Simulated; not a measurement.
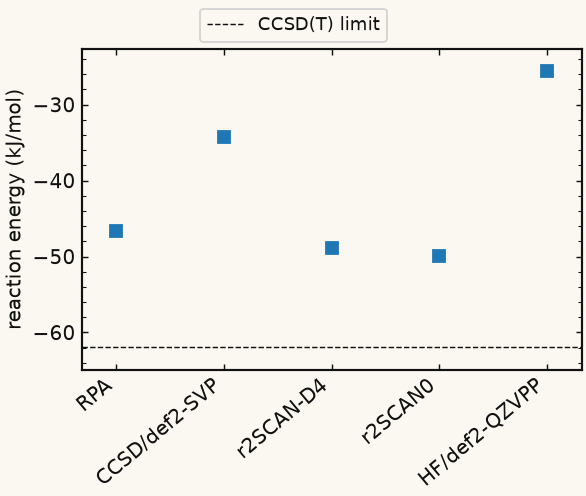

Electronic reaction energy of C₂H₆BF (CBCF) + CH₄S (CS) → C₃H₉BS (CBCSC) + HF (F) (SMILES in brackets) at several levels (functionals in def2-TZVPP unless a basis is named), isolated molecules at PBE0-D4 triple-zeta geometries, minima by their frequencies, no zero-point or thermal terms. The line is frozen-core CCSD(T) at the basis limit (MP2 extrapolated from triple and quadruple zeta, plus CCSD(T) less MP2 in a smaller set). RPA holds a correlation term that converges slowly with the basis, so part of the distance to the limit is basis error. No dispersion term is added to r2SCAN0. The distance of CCSD/def2-SVP to the limit includes basis error. The limit lies 6.5 kJ/mol from CCSD(T)/def2-TZVPP, so the line itself is uncertain by a part of that.

Q: Which level comes closest to the line (CCSD(T) limit), and which misses most?

A: Closest r2SCAN0 (−49.9 kJ/mol), against −62.0 kJ/mol; farthest HF/def2-QZVPP (−25.6 kJ/mol).

Q: What do zero-point energy and temperature add?

A: Zero-point change −0.9 kJ/mol; at 298.15 K and 1 bar the CCSD(T) limit plus thermal terms gives an enthalpy of reaction of −59.9 and a free energy of −54.2 kJ/mol (harmonic PBE0-D4 modes, ideal gas).

Known limits of this run: one conformer of each flexible molecule.
